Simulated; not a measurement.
# Molecular dynamics of Si₂NH₇F₂ (part 3 of 5)

The same run, continued: Si₂NH₇F₂; UHF/STO-3G. It belongs to a series of runs on one base structure; here: dynamics from the start.

Geometry of the input (Å):
```
Si -0.6641  0.8856  0.5656
Si 0.6687  -1.3326  0.7353
F  -2.1445  0.7369  -0.0535
F  -0.1855  2.4172  0.3686
H  -1.0137  1.0095  1.9812
H  0.4858  -0.5295  -0.9515
N  0.0072  0.6160  -1.4362
H  0.8365  -1.4526  2.1801
H  -0.0996  -2.5183  0.3272
H  2.0391  -1.5592  0.2210
H  0.7562  1.2139  -1.7692
H  -0.6862  0.5130  -2.1687
```

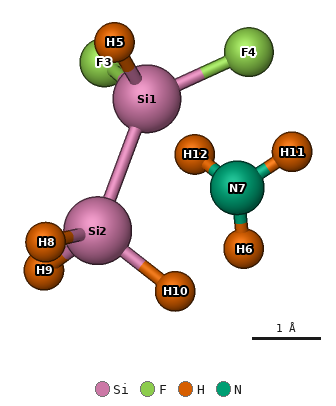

The geometry at step 48 of the log (ball-and-stick view, seen at a tilt; atoms are numbered from 1 in the order of the input).

Trajectory as extended XYZ, continued:
```
12
Properties=species:S:1:pos:R:3:forces:R:3 step=24 time_fs=12.0 energy=-22451.38304 temperature=2719.1
Si   -0.6182    0.8222    0.6124    0.0523  -0.7672   2.0347
Si    0.5952   -1.2826    0.7792   -0.2217   1.5849   0.3140
F    -2.0962    0.7007   -0.0441    0.0766  -0.3331  -0.6226
F    -0.1906    2.3945    0.3385    0.3748  -1.3240   0.1225
H    -1.0314    0.9318    2.0017    0.3770   0.1449  -0.2302
H     0.5660   -0.2389   -1.7624   -1.3691   1.6013   1.2449
N     0.0351    0.6754   -1.5021    1.5737  -2.2198  -5.0254
H     0.7639   -1.5475    2.2084    0.0084   0.0079  -1.1166
H    -0.1075   -2.4197    0.1902    0.4591   0.8415   0.3243
H     1.9259   -1.2044    0.1564   -1.1070  -0.2161   0.5590
H     0.6407    1.3061   -2.1363   -1.7925  -0.1772   1.4839
H    -0.8726    0.5083   -2.0584    1.5684   0.8568   0.9116
12
Properties=species:S:1:pos:R:3:forces:R:3 step=26 time_fs=13.0 energy=-22450.89450 temperature=2337.7
Si   -0.6128    0.8136    0.6197   -0.3605  -0.4410   2.7118
Si    0.5869   -1.2731    0.7843   -0.5061   2.2040   0.6047
F    -2.0935    0.6965   -0.0469    0.3066  -0.3096  -0.3836
F    -0.1893    2.3901    0.3358    0.3394  -1.4980   0.1607
H    -1.0090    0.9259    2.0520    0.4562   0.1330  -1.1635
H     0.4945   -0.0642   -1.8161    4.7321  -9.1113  -1.8449
N     0.0449    0.6678   -1.5156   -5.0568   8.0124  -2.7376
H     0.7597   -1.5757    2.1880    0.0589   0.0586  -0.6733
H    -0.0789   -2.3742    0.1929   -0.2312  -0.0920  -0.1795
H     1.8682   -1.1849    0.1588   -0.0281  -0.1188   0.1453
H     0.6033    1.3230   -2.1604   -1.6677   0.2798   1.8206
H    -0.8824    0.5289   -2.0689    1.9571   0.8828   1.5394
12
Properties=species:S:1:pos:R:3:forces:R:3 step=29 time_fs=14.5 energy=-22450.49978 temperature=2048.4
Si   -0.6049    0.8005    0.6324   -0.8243   0.0232   3.1943
Si    0.5740   -1.2573    0.7922   -1.1601   3.1302   1.0345
F    -2.0893    0.6898   -0.0514    0.6381  -0.2699  -0.0589
F    -0.1871    2.3819    0.3318    0.3004  -1.7158   0.1802
H    -0.9674    0.9195    2.1052    0.3791   0.1457  -1.8996
H     0.4862    0.0136   -1.9452    6.2736 -11.2778  -4.0654
N     0.0522    0.6680   -1.5380   -6.3236   9.3077   0.3951
H     0.7547   -1.6170    2.1473    0.1702   0.0201   0.2790
H    -0.0422   -2.3108    0.1919   -1.2512  -1.5099  -1.0032
H     1.7851   -1.1572    0.1633    1.8037   0.0851  -0.6173
H     0.5196    1.3565   -2.1647   -0.5745   1.6346   1.3522
H    -0.8646    0.5748   -2.0575    0.5685   0.4269   1.2091
12
Properties=species:S:1:pos:R:3:forces:R:3 step=31 time_fs=15.5 energy=-22451.38230 temperature=2717.3
Si   -0.6000    0.7918    0.6422   -1.0421   0.3432   3.0736
Si    0.5650   -1.2455    0.7980   -1.4269   3.1459   0.8561
F    -2.0860    0.6851   -0.0544    0.8351  -0.2466   0.1374
F    -0.1855    2.3755    0.3293    0.2863  -1.8186   0.1781
H    -0.9350    0.9169    2.1189    0.2196   0.1703  -1.9145
H     0.5587   -0.0751   -2.0791   -0.2960  -0.7643   1.4724
N     0.0513    0.6767   -1.5528    1.2276  -1.0825  -3.2905
H     0.7533   -1.6442    2.1221    0.2361  -0.0400   0.8551
H    -0.0313   -2.2844    0.1805   -1.5404  -1.8488  -1.2358
H     1.7486   -1.1381    0.1601    2.5008   0.1893  -0.8944
H     0.4553    1.3962   -2.1507    0.4737   2.1636   0.6006
H    -0.8440    0.6111   -2.0350   -1.4739  -0.2115   0.1618
12
Properties=species:S:1:pos:R:3:forces:R:3 step=33 time_fs=16.5 energy=-22450.87126 temperature=2346.2
Si   -0.5954    0.7832    0.6531   -1.1908   0.6847   2.5369
Si    0.5555   -1.2326    0.8040   -1.2437   2.3954   0.0641
F    -2.0824    0.6804   -0.0574    1.0100  -0.2313   0.3186
F    -0.1837    2.3681    0.3269    0.2836  -1.8945   0.1669
H    -0.9006    0.9159    2.1145   -0.0104   0.2098  -1.5383
H     0.6310   -0.1751   -2.2012   -3.0580   3.9430   3.8219
N     0.0511    0.6850   -1.5697    4.9242  -4.9102  -4.2690
H     0.7541   -1.6718    2.1050    0.2586  -0.0549   1.1450
H    -0.0348   -2.2753    0.1575   -1.3542  -1.4194  -1.0016
H     1.7355   -1.1172    0.1486    2.3332   0.2032  -0.7379
H     0.3954    1.4562   -2.1307    1.1683   1.8863   0.2021
H    -0.8372    0.6454   -2.0107   -3.1208  -0.8122  -0.7087
12
Properties=species:S:1:pos:R:3:forces:R:3 step=36 time_fs=18.0 energy=-22450.26054 temperature=1876.9
Si   -0.5894    0.7707    0.6709   -1.3237   1.2215   0.9965
Si    0.5405   -1.2119    0.8129   -0.1185   0.3247  -1.5994
F    -2.0759    0.6730   -0.0615    1.2262  -0.2263   0.5683
F    -0.1807    2.3551    0.3234    0.3027  -1.9597   0.1358
H    -0.8500    0.9185    2.0828   -0.4461   0.3056  -0.2640
H     0.6839   -0.2520   -2.3159   -3.8788   5.8113   4.2782
N     0.0571    0.6913   -1.6006    4.4661  -4.2578  -5.2570
H     0.7597   -1.7138    2.0993    0.1639   0.1312   0.8582
H    -0.0625   -2.2839    0.1072   -0.5489   0.0427  -0.0655
H     1.7544   -1.0825    0.1200    0.8569   0.0622   0.1306
H     0.3261    1.5754   -2.0959    1.1341  -0.2823   0.5884
H    -0.8806    0.6816   -1.9863   -1.8340  -1.1731  -0.3702
12
Properties=species:S:1:pos:R:3:forces:R:3 step=38 time_fs=19.0 energy=-22450.32788 temperature=1928.5
Si   -0.5859    0.7629    0.6833   -1.3991   1.5764  -0.3177
Si    0.5304   -1.1979    0.8183    0.8423  -1.1162  -2.4079
F    -2.0708    0.6679   -0.0639    1.3366  -0.2326   0.7158
F    -0.1785    2.3453    0.3211    0.3301  -1.9689   0.1052
H    -0.8210    0.9237    2.0568   -0.7431   0.3911   0.8827
H     0.6736   -0.2357   -2.3415   -3.7142   5.9227   3.9513
N     0.0650    0.6917   -1.6257    2.0534  -2.6035  -5.6585
H     0.7655   -1.7405    2.1062    0.0261   0.3843   0.3363
H    -0.0888   -2.2912    0.0715   -0.0128   0.9463   0.5702
H     1.7794   -1.0585    0.1012   -0.2555  -0.0671   0.7506
H     0.2938    1.6547   -2.0665    0.9174  -2.0567   0.7952
H    -0.9338    0.6921   -1.9752    0.6187  -1.1758   0.2769
12
Properties=species:S:1:pos:R:3:forces:R:3 step=40 time_fs=20.0 energy=-22450.71026 temperature=2222.4
Si   -0.5829    0.7557    0.6956   -1.5223   1.9345  -1.4605
Si    0.5206   -1.1842    0.8228    1.6969  -2.2929  -2.7958
F    -2.0651    0.6628   -0.0660    1.4156  -0.2439   0.8398
F    -0.1762    2.3344    0.3190    0.3674  -1.9464   0.0692
H    -0.7991    0.9326    2.0392   -0.9715   0.4630   1.8736
H     0.6280   -0.1633   -2.3296   -2.9366   5.1198   3.0062
N     0.0743    0.6903   -1.6546   -0.6371  -0.6513  -4.8088
H     0.7716   -1.7635    2.1162   -0.1336   0.6617  -0.2183
H    -0.1153   -2.2897    0.0411    0.3709   1.5312   1.0231
H     1.8022   -1.0350    0.0895   -1.0904  -0.1748   1.1838
H     0.2703    1.7147   -2.0296    0.8278  -3.3150   0.6696
H    -0.9814    0.6914   -1.9617    2.6129  -1.0859   0.6181
12
Properties=species:S:1:pos:R:3:forces:R:3 step=43 time_fs=21.5 energy=-22451.10919 temperature=2502.5
Si   -0.5794    0.7461    0.7130   -1.9068   2.5404  -1.8293
Si    0.5071   -1.1653    0.8279    2.5635  -3.3257  -2.7456
F    -2.0551    0.6548   -0.0682    1.4693  -0.2622   0.9526
F    -0.1723    2.3163    0.3157    0.4389  -1.8450   0.0026
H    -0.7838    0.9543    2.0470   -1.0527   0.4169   2.1171
H     0.5154    0.0255   -2.2677    2.0644  -1.9201  -3.0414
N     0.0867    0.6882   -1.7033   -6.7429   6.3697   1.8638
H     0.7779   -1.7855    2.1263   -0.3417   0.9640  -0.7747
H    -0.1478   -2.2595    0.0144    0.6013   1.7422   1.2647
H     1.8157   -1.0032    0.0936   -1.6322  -0.2613   1.3873
H     0.2501    1.7444   -1.9635    0.8670  -3.6243   0.1762
H    -1.0038    0.6715   -1.9305    3.6720  -0.7946   0.6266
12
Properties=species:S:1:pos:R:3:forces:R:3 step=45 time_fs=22.5 energy=-22450.17726 temperature=1831.9
Si   -0.5779    0.7407    0.7239   -2.2925   2.9939  -0.9909
Si    0.4991   -1.1540    0.8300    2.8190  -3.4634  -2.3980
F    -2.0475    0.6493   -0.0691    1.4657  -0.2693   0.9628
F    -0.1695    2.3030    0.3136    0.4945  -1.7295  -0.0558
H    -0.7861    0.9738    2.0772   -0.9258   0.2364   1.3224
H     0.4585    0.1376   -2.2554    8.2357 -10.7751 -11.3779
N     0.0897    0.6917   -1.7348  -12.0065  13.4959  10.8587
H     0.7783   -1.7890    2.1245   -0.4290   1.0224  -0.8526
H    -0.1627   -2.2188    0.0114    0.5165   1.4547   1.1176
H     1.8059   -0.9849    0.1126   -1.5034  -0.2626   1.2340
H     0.2469    1.7214   -1.9166    0.9315  -2.1867  -0.2115
H    -0.9763    0.6483   -1.9021    2.6942  -0.5167   0.3913
12
Properties=species:S:1:pos:R:3:forces:R:3 step=48 time_fs=24.0 energy=-22451.62456 temperature=2890.7
Si   -0.5771    0.7347    0.7397   -2.8796   3.6133   0.8083
Si    0.4890   -1.1393    0.8318    2.6689  -2.8291  -1.4076
F    -2.0348    0.6408   -0.0696    1.3849  -0.2790   0.9268
F    -0.1647    2.2815    0.3103    0.5872  -1.4670  -0.1287
H    -0.8055    1.0065    2.1426   -0.6028  -0.1453  -0.3716
H     0.5044    0.1388   -2.4195    2.0778  -1.6779  -2.8349
N     0.0807    0.7114   -1.7693   -1.2392  -1.2598   3.8490
H     0.7711   -1.7763    2.1072   -0.4522   0.8354  -0.4935
H    -0.1767   -2.1337    0.0255    0.0166   0.4198   0.4061
H     1.7661   -0.9621    0.1621   -0.5574  -0.1717   0.5872
H     0.2595    1.6597   -1.8518    1.2552   3.2611  -0.9302
H    -0.8970    0.6049   -1.8544   -2.2593  -0.2998  -0.4108
12
Properties=species:S:1:pos:R:3:forces:R:3 step=50 time_fs=25.0 energy=-22451.17394 temperature=2576.1
Si   -0.5778    0.7322    0.7504   -3.1879   3.8897   1.8082
Si    0.4834   -1.1308    0.8323    2.2413  -1.9785  -0.5411
F    -2.0254    0.6349   -0.0693    1.2785  -0.2873   0.8650
F    -0.1612    2.2662    0.3081    0.6576  -1.2302  -0.1698
H    -0.8261    1.0271    2.1842   -0.3892  -0.3705  -1.2784
H     0.5743    0.0983   -2.5834   -2.0632   3.2537   3.2918
N     0.0720    0.7258   -1.7877    5.9426  -7.9641  -1.9672
H     0.7610   -1.7576    2.0893   -0.4025   0.5411   0.0266
H    -0.1851   -2.0706    0.0407   -0.5241  -0.5421  -0.3275
H     1.7316   -0.9491    0.2029    0.5057  -0.0485  -0.0597
H     0.2822    1.6483   -1.8184    1.2196   5.1775  -0.9331
H    -0.8633    0.5721   -1.8262   -5.2784  -0.4408  -0.7150
12
Properties=species:S:1:pos:R:3:forces:R:3 step=52 time_fs=26.0 energy=-22450.44152 temperature=2016.1
Si   -0.5796    0.7311    0.7618   -3.3900   4.0179   2.4516
Si    0.4785   -1.1229    0.8327    1.6682  -1.1021   0.1988
F    -2.0154    0.6290   -0.0686    1.1254  -0.3007   0.7782
F    -0.1573    2.2503    0.3057    0.7364  -0.9447  -0.2031
H    -0.8505    1.0442    2.2138   -0.2188  -0.5233  -1.8150
H     0.6262    0.0867   -2.7183   -3.4867   4.4056   5.3645
N     0.0671    0.7349   -1.8073    7.1805  -7.0971  -4.1632
H     0.7470   -1.7338    2.0717   -0.3232   0.1665   0.6648
H    -0.1986   -2.0125    0.0529   -1.0510  -1.4228  -1.0382
H     1.7020   -0.9365    0.2432    1.6390   0.0895  -0.7132
H     0.3159    1.6836   -1.7940    0.1808   2.7025  -0.7882
H    -0.8772    0.5354   -1.8046   -4.0605   0.0088  -0.7368
12
Properties=species:S:1:pos:R:3:forces:R:3 step=55 time_fs=27.5 energy=-22450.09577 temperature=1751.2
Si   -0.5845    0.7319    0.7805   -3.4653   3.9057   2.6799
Si    0.4723   -1.1118    0.8333    1.0485  -0.5512   0.2674
F    -1.9993    0.6197   -0.0667    0.8132  -0.3289   0.6035
F    -0.1508    2.2256    0.3020    0.8684  -0.4400  -0.2466
H    -0.8907    1.0603    2.2254   -0.0821  -0.5858  -1.8757
H     0.6410    0.1472   -2.8240   -3.8526   4.0526   5.7868
N     0.0685    0.7402   -1.8420    4.0359  -3.3419  -4.1548
H     0.7204   -1.6962    2.0589   -0.2293  -0.3254   1.4196
H    -0.2381   -1.9520    0.0516   -1.1913  -1.8252  -1.3480
H     1.6889   -0.9159    0.2898    2.4144   0.1543  -1.1857
H     0.3653    1.7731   -1.7719   -1.6857  -2.2612  -0.9571
H    -0.9576    0.4843   -1.7860    1.3260   1.5470  -0.9893
12
Properties=species:S:1:pos:R:3:forces:R:3 step=57 time_fs=28.5 energy=-22450.49377 temperature=2057.7
Si   -0.5892    0.7341    0.7941   -3.3619   3.6163   2.3403
Si    0.4686   -1.1046    0.8338    1.1054  -0.8784  -0.4072
F    -1.9880    0.6133   -0.0651    0.5647  -0.3467   0.4597
F    -0.1459    2.2088    0.2994    0.9659  -0.0680  -0.2802
H    -0.9186    1.0641    2.2108   -0.0903  -0.5068  -1.4201
H     0.6052    0.2365   -2.8258   -3.3651   3.0625   4.8951
N     0.0732    0.7404   -1.8687    1.9572  -1.4023  -2.9984
H     0.6998   -1.6742    2.0662   -0.2298  -0.4512   1.4710
H    -0.2784   -1.9330    0.0351   -0.6610  -1.3614  -0.8708
H     1.7080   -0.9003    0.3073    1.8625   0.0199  -0.9922
H     0.3808    1.8127   -1.7684   -2.2351  -3.7940  -1.0323
H    -1.0032    0.4664   -1.7851    3.4875   2.1101  -1.1650
12
Properties=species:S:1:pos:R:3:forces:R:3 step=60 time_fs=30.0 energy=-22451.43805 temperature=2762.9
Si   -0.5984    0.7398    0.8160   -2.9653   2.8552   1.1665
Si    0.4638   -1.0945    0.8343    1.7331  -1.8456  -1.3798
F    -1.9706    0.6034   -0.0623    0.1639  -0.3581   0.2063
F    -0.1376    2.1836    0.2952    1.1241   0.5130  -0.3519
H    -0.9626    1.0613    2.1662   -0.2822  -0.2057  -0.0529
H     0.4975    0.4182   -2.7524    0.2297  -0.7701  -2.0977
N     0.0823    0.7395   -1.9119   -2.4736   2.3502   3.5661
H     0.6646   -1.6491    2.1021   -0.3032  -0.2891   0.7428
H    -0.3482   -1.9265   -0.0028    0.5405  -0.2837   0.2597
H     1.7660   -0.8775    0.3172    0.1056  -0.3328  -0.3106
H     0.3641    1.8042   -1.7808   -2.0900  -3.6486  -0.6426
H    -1.0077    0.4773   -1.8044    4.2174   2.0151  -1.1060
12
Properties=species:S:1:pos:R:3:forces:R:3 step=62 time_fs=31.0 energy=-22450.99523 temperature=2447.6
Si   -0.6059    0.7448    0.8311   -2.5530   2.1803   0.1637
Si    0.4613   -1.0885    0.8341    2.1561  -2.4081  -1.5429
F    -1.9589    0.5966   -0.0603   -0.1094  -0.3519   0.0086
F    -0.1314    2.1671    0.2922    1.2276   0.8928  -0.4186
H    -0.9950    1.0566    2.1339   -0.5067   0.0743   1.0933
H     0.4234    0.5358   -2.7198    4.3564  -3.7288 -11.9019
N     0.0867    0.7405   -1.9382   -5.8700   3.8215  12.2679
H     0.6377   -1.6361    2.1360   -0.3390  -0.0696  -0.0228
H    -0.3900   -1.9271   -0.0266    1.2099   0.2833   0.8744
H     1.8086   -0.8657    0.3192   -0.9871  -0.5385   0.1039
H     0.3278    1.7549   -1.7973   -1.3618  -1.5043   0.1440
H    -0.9614    0.5088   -1.8306    2.7769   1.3488  -0.7696
12
Properties=species:S:1:pos:R:3:forces:R:3 step=64 time_fs=32.0 energy=-22451.20314 temperature=2588.9
Si   -0.6142    0.7505    0.8463   -2.1135   1.4922  -0.6189
Si    0.4596   -1.0833    0.8333    2.3865  -2.7261  -1.3332
F    -1.9472    0.5895   -0.0582   -0.3941  -0.3382  -0.1955
F    -0.1246    2.1511    0.2889    1.3161   1.2477  -0.4813
H    -1.0322    1.0526    2.1119   -0.7016   0.3208   2.0022
H     0.3870    0.6210   -2.7928    2.9407  -2.5269  -9.9105
N     0.0874    0.7439   -1.9567   -1.5663  -0.5100   8.6624
H     0.6075   -1.6237    2.1697   -0.3240   0.1214  -0.7406
H    -0.4204   -1.9251   -0.0422    1.6241   0.6093   1.2333
H     1.8419   -0.8591    0.3220   -1.7123  -0.6654   0.3730
H     0.2788    1.6926   -1.8121   -0.1784   2.8133   1.2593
H    -0.8902    0.5528   -1.8641   -1.2774   0.1620  -0.2502
12
Properties=species:S:1:pos:R:3:forces:R:3 step=67 time_fs=33.5 energy=-22451.08992 temperature=2517.9
Si   -0.6280    0.7601    0.8686   -1.7151   0.7123  -0.5575
Si    0.4586   -1.0773    0.8314    2.2949  -2.6490  -0.5963
F    -1.9301    0.5787   -0.0554   -0.8436  -0.3169  -0.5125
F    -0.1131    2.1282    0.2836    1.3986   1.7088  -0.5243
H    -1.1005    1.0525    2.1151   -0.6085   0.4207   2.0567
H     0.3732    0.7083   -3.0422   -1.2476  -0.5750   3.4603
N     0.0884    0.7473   -1.9761    8.1911  -4.6297  -5.6254
H     0.5567   -1.6027    2.2056   -0.1982   0.2381  -1.4052
H    -0.4366   -1.9111   -0.0434    1.7210   0.6398   1.2597
H     1.8606   -0.8611    0.3331   -1.9970  -0.6954   0.4816
H     0.2051    1.6615   -1.8099    0.9775   6.5769   1.8695
H    -0.8245    0.6176   -1.9176   -7.9730  -1.4306   0.0935
12
Properties=species:S:1:pos:R:3:forces:R:3 step=69 time_fs=34.5 energy=-22451.10462 temperature=2520.4
Si   -0.6380    0.7668    0.8833   -1.7099   0.4098   0.2938
Si    0.4588   -1.0744    0.8298    1.9642  -2.2190   0.0665
F    -1.9192    0.5713   -0.0538   -1.1499  -0.3043  -0.7054
F    -0.1045    2.1140    0.2797    1.4129   1.9566  -0.4922
H    -1.1535    1.0574    2.1419   -0.2174   0.3003   1.2197
H     0.3544    0.7575   -3.1854   -1.6050  -0.3530   6.4661
N     0.0949    0.7460   -1.9925    5.6513  -1.3024  -7.2607
H     0.5202   -1.5861    2.2136   -0.0658   0.1814  -1.4820
H    -0.4269   -1.8942   -0.0292    1.4302   0.3620   0.9379
H     1.8495   -0.8707    0.3462   -1.6434  -0.6166   0.3687
H     0.1661    1.7136   -1.7870    0.7865   2.6997   0.8081
H    -0.8642    0.6462   -1.9527   -4.8536  -1.1146  -0.2206
12
Properties=species:S:1:pos:R:3:forces:R:3 step=71 time_fs=35.5 energy=-22451.04450 temperature=2473.2
Si   -0.6485    0.7736    0.8980   -1.7998   0.2131   1.3126
Si    0.4598   -1.0723    0.8283    1.4421  -1.4981   0.8256
F    -1.9089    0.5637   -0.0526   -1.4437  -0.2924  -0.8569
F    -0.0952    2.1009    0.2756    1.3954   2.1377  -0.4113
H    -1.2085    1.0651    2.1802    0.2978   0.1268   0.1428
H     0.3205    0.8031   -3.2680   -1.2920  -0.3496   7.1467
N     0.1053    0.7438   -2.0139   -0.0091   2.5534  -6.6046
H     0.4832   -1.5677    2.2076    0.0821   0.0216  -1.2468
H    -0.4037   -1.8740   -0.0061    0.8589  -0.1469   0.3542
H     1.8230   -0.8862    0.3627   -0.8540  -0.4691   0.1196
H     0.1348    1.7914   -1.7564    0.6852  -1.6644  -0.4767
H    -0.9491    0.6642   -1.9896    0.6371  -0.6319  -0.3051
```

Cost: the run behind this (12 atoms in its input) took 4.2 min (wall time) on one thread of Arm Neoverse N1. The command was `dft run input.yaml --threads 1 --pin off --max-ram 2048MiB --backend cpu --events-out ev --progress --plain --runs-dir out`. The host was shared with other jobs. The program was a development build.
